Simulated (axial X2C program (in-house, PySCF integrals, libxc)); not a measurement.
# Relativistic diatomic calculation, with input and output: VF⁻

System: VF⁻, single determinant with Ω = 1/2.
Method: PBE0, two-component X2C with atomic mean-field Coulomb and Gaunt terms, V dyall-acv3z, F dyall-av3z (cores contracted) (axial X2C program (in-house, PySCF integrals, libxc)).

**The program's output**
```
two-component X2C + atomic mean field  PBE0
basis functions 179  fitting functions 957  grid points 5075
iter        total energy     max residual
   1      -1048.778899192     3.79e-06
   2      -1048.778899192     5.71e-06
converged
one-electron -1568.82473222  Coulomb 516.13372714  exact exchange -13.69152368  xc functional -42.31816778  nuclear repulsion 60.15358740  atomic mean-field constant -0.23179006
```

**The points of the curve**

| R (Å) | E (hartree) | dipole (D; origin at the first atom, positive when the second is positive) | highest filled (eV) | lowest empty (eV) |
| --- | --- | --- | --- | --- |
| 1.712 | −1048.774572 | 2.10 | 0.58 | 1.70 |
| 1.766 | −1048.778084 | 1.76 | 0.55 | 1.70 |
| 1.821 | −1048.778899 | 1.40 | 0.52 | 1.71 |
| 1.885 | −1048.777378 | 0.96 | 0.48 | 1.72 |
| 1.948 | −1048.773986 | 0.51 | 0.44 | 1.73 |

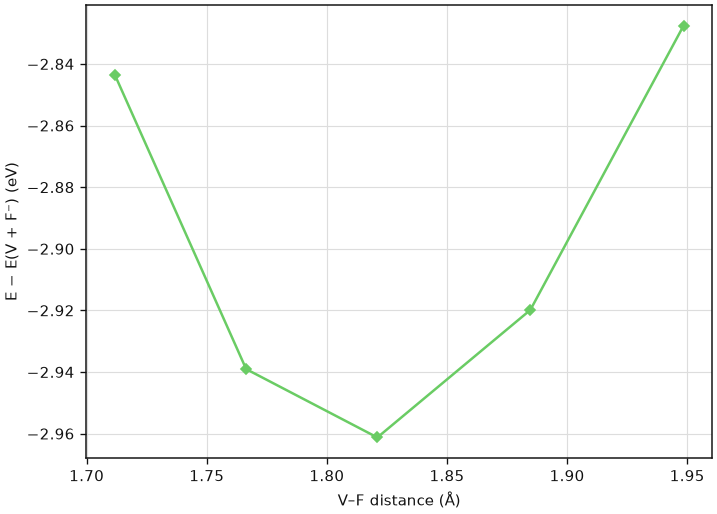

Energy at 5 bond lengths, for one set of occupations held fixed; the line joins the points. A polynomial of degree 3 through 5 points gives rₑ = 1.813 Å, ωₑ = 608.0 cm⁻¹ and Bₑ = 0.3705 cm⁻¹. The minimum lies 2.96 eV below V + F⁻, each computed as one determinant at the same level.

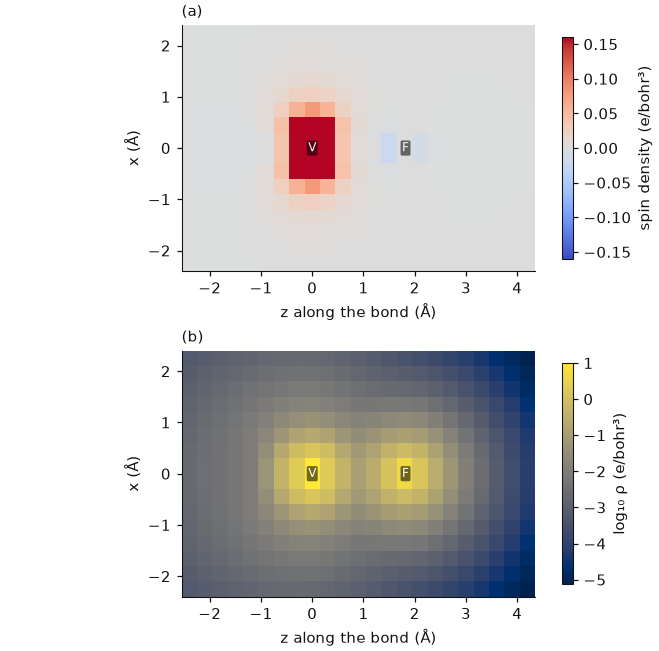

(a) spin density; (b) electron density on a logarithmic scale, in a plane that holds the axis, at 1.82 Å, on points 0.3 Å apart (one half computed, the other mirrored); the structure near the nuclei is finer than these points.

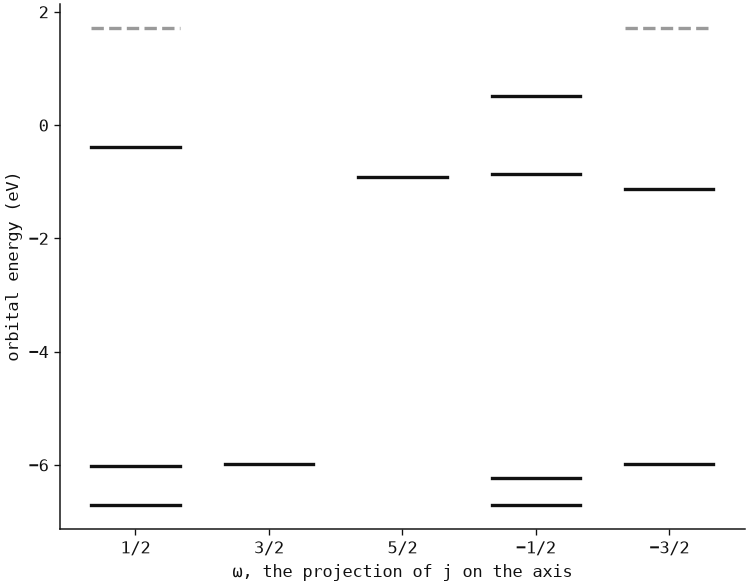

Orbital energies near the frontier at 1.82 Å, filled (solid) and empty (dashed). The highest filled spinor (−1/2; 75 % V s, 19 % V p) lies at 0.52 eV, the lowest empty one (1/2; 100 % V p) at 1.71 eV. A filled level above zero is held only by the finite basis .

**Input file**
```
{"zs": [23, 9], "q": -1, "bas": ["dyall-acv3z", "dyall-av3z"], "levels": ["PBE0", "HF", "TPSS"], "cc": true, "r0": 1.98, "thr": -2.0, "nmax": 90, "npts": 10, "nst": 2, "ntry": 6}
```

The line is the task of a batch: nuclear charges, charge, bases, the levels to run, a first guess of the distance and further settings. This report covers PBE0 with spin-orbit coupling. The log is that of the reference distance 1.821 Å, started from orbitals converged before.

The run was one of a batch that the task file lists, launched with:
```bash
python <driver script> task.json out
```

**Key numbers**

- outcome: converged; a filled level lies above zero
- bond length rₑ: 1.813 Å
- ωₑ: 608.0 cm⁻¹
- energy at the minimum: −1048.77892 hartree
- depth below the fragments: 2.96 eV
- hardware: 1 thread of Arm Neoverse N1, 24 GiB of memory available, shared host
- wall time: 5.5 s

**Notes**

The highest filled level (PBE0, up to 0.58 eV) lies above zero. That is common for anions, where the functional's self-interaction leaves the outer electrons unbound; only the finite basis holds them, so such levels depend on it. Caveats: 5 of the 10 points asked for were kept.
